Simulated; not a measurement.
```xyz
15

Ta    0.0007    0.0005    0.0111
Cl    0.0165    0.0108    2.3484
Cl   -0.0180   -0.0095   -2.3269
C     2.1450    0.0333   -0.0161
H     2.4710   -1.0231   -0.0767
H     2.5718    0.4722    0.8987
H     2.5424    0.5633   -0.8956
C    -1.1018    1.8403   -0.0055
H    -1.7989    1.8981   -0.8560
H    -0.3551    2.6497   -0.1203
H    -1.6533    2.0112    0.9315
C    -1.0424   -1.8736    0.0246
H    -2.1219   -1.6281    0.0443
H    -0.8119   -2.4749    0.9177
H    -0.8440   -2.4700   -0.8791
```

Geometry: PBE0-D4/def2-SVP; core potentials replace the inner electrons of Ta.

Method: RKS PBE0-D4/def2-TZVP.

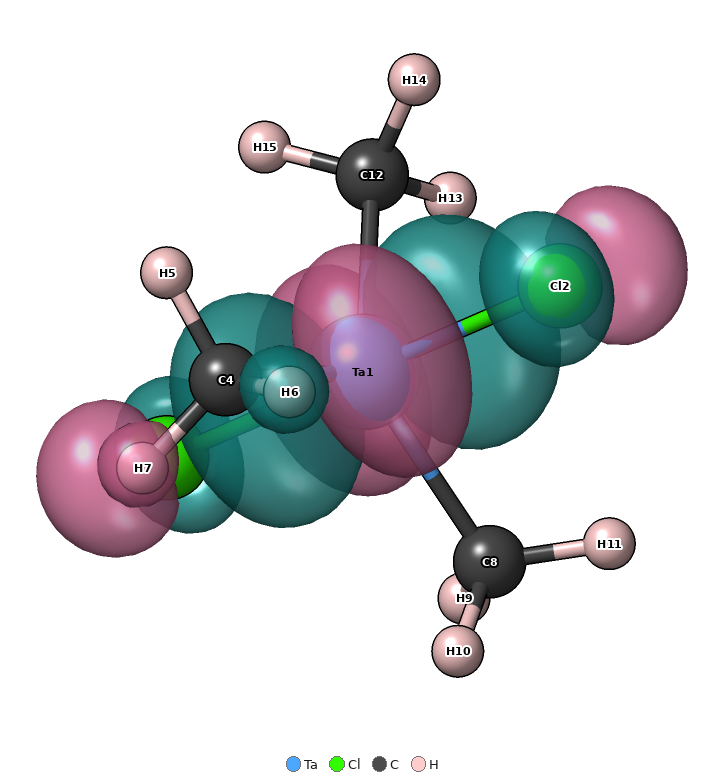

C$_{3}$H$_{9}$Cl$_{2}$Ta (TaCl2Me3). The LUMO at ±0.1 Å⁻³ᐟ² (teal and pink are the two phases), seen at an oblique angle.

What is the character of this orbital?

Answer. It lies mainly on Ta1 (about 65 %), Cl2 (about 10 %) and Cl3 (about 10 %). Its energy is −2.44 eV.

Run time: the PBE0-D4/def2-TZVP single point behind this (15 atoms in its input) took 7 s on 4 threads of Arm Neoverse V1. The command was `dft run in.yaml --threads 4 --pin off --events-out ev --progress --plain --max-ram 4787MiB`. The host was shared, so the time is rough. The program was a development build.
